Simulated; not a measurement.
C2H6Cl2FHfN

```xyz
13

C     0.2362    0.1299    1.4175
N     0.0650   -0.2018    0.0183
C     0.4201   -1.5633   -0.3031
Hf   -0.6101    1.2596   -1.1495
F    -0.7275    0.5285   -2.8955
Cl   -2.7081    1.9264   -0.3056
Cl    0.9314    3.0383   -1.0164
H    -0.3936   -0.5014    2.0567
H     1.2812    0.0125    1.7302
H    -0.0450    1.1718    1.6153
H     1.4720   -1.7647   -0.0629
H    -0.1945   -2.2759    0.2620
H     0.2730   -1.7600   -1.3670
```

Geometry: PBE0-D4/def2-TZVP; core potentials replace the inner electrons of Hf.

Theory: RKS PBE0-D4/def2-TZVPP.

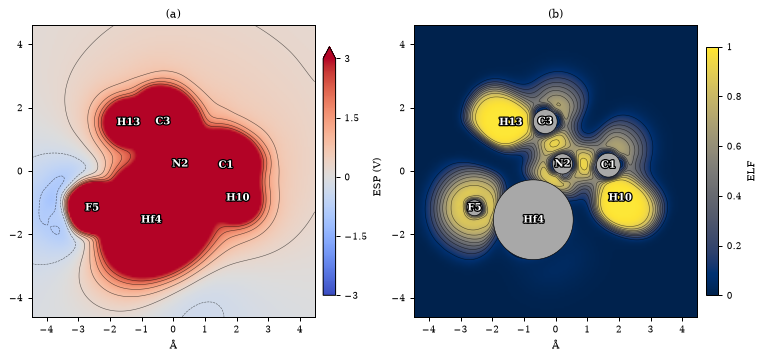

Figure 1. (a) molecular electrostatic potential; (b) electron localisation function on the plane of atoms C3, N2 and Hf4. Grey discs cover the atomic cores in the ELF map.

> What does the map show?

The section cuts through C, N, Hf, F and H sites.
C–N (1.44 Å): the ELF peaks at about 0.90 between the atoms; a shared electron pair.
Hf–F (1.90 Å): the ELF peaks at about 0.85 in the valence shell of F, 0.5 Å from its nucleus, and drops to about 0.20 between the two atoms.
Hf–N (1.99 Å): the ELF peaks at about 0.90 in the valence shell of N, 0.6 Å from its nucleus, and is about 0.30 at the midpoint.
C–Hf (2.93 Å): the ELF is about 0.45 at the midpoint.
C–H (1.09 Å): the ELF climbs to about 1 towards the hydrogen, as it does in any bond to H; an ordinary covalent bond to hydrogen.
In this plane, outside the dense part of the molecule, the potential is most negative (−1.0 V) near F5.

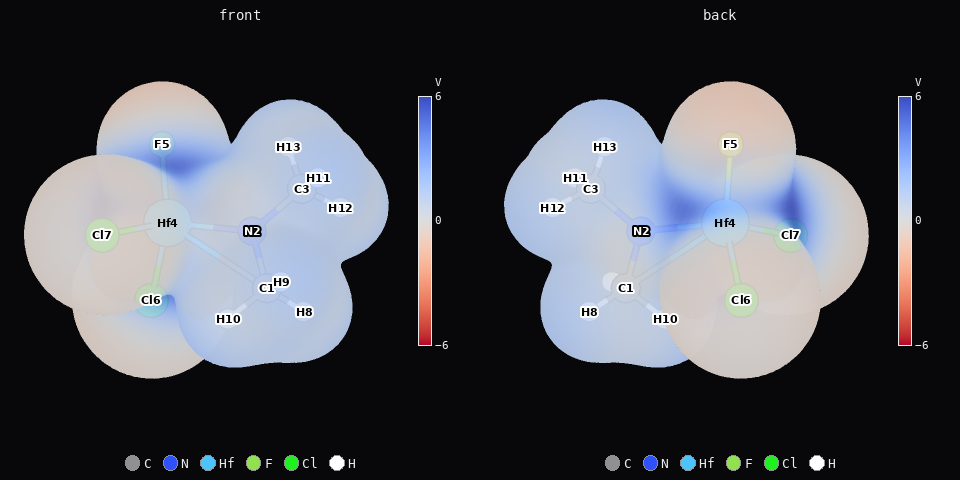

Figure 2. The electrostatic potential painted on the density surface at 0.004 e/bohr³, seen from the front and from behind; the colour scale runs from red (negative) to blue (positive).

> Where is the surface potential most negative and most positive?

The most negative region (about −1.0 V, or −23 kcal/mol for a unit charge) lies over F5, the most positive (about +4.9 V, or +113 kcal/mol for a unit charge) over Hf4.

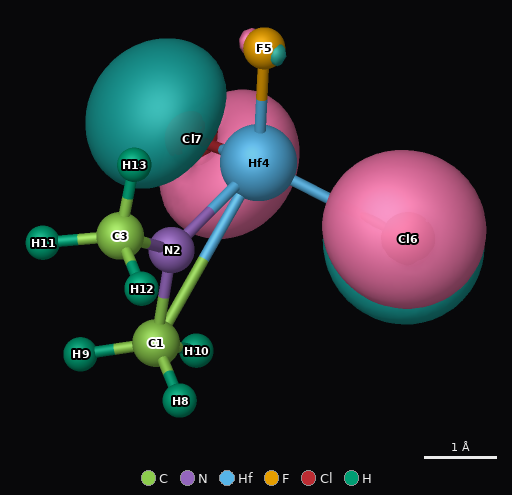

Figure 3. The HOMO−1 at ±0.1 Å⁻³ᐟ² (teal and pink are the two phases), seen at an oblique angle.

> What is the character of this orbital?

Its weight (Hirshfeld) is mainly on Cl7 (about 45 %) and Cl6 (about 45 %); largely a combination of lone pairs on Cl7 and Cl6. Its energy is −9.18 eV.

The PBE0-D4/def2-TZVPP single point behind this (13 atoms in its input) took 3 s on one NVIDIA H100 GPU, with 2 threads of AMD EPYC 7R13. The command was `dft run in.yaml --threads 2 --pin off --events-out ev --progress --plain --max-ram 22528MiB --backend cuda --devices 0, --max-vram 18GiB`. The host and GPU were shared, and the program was a development build.
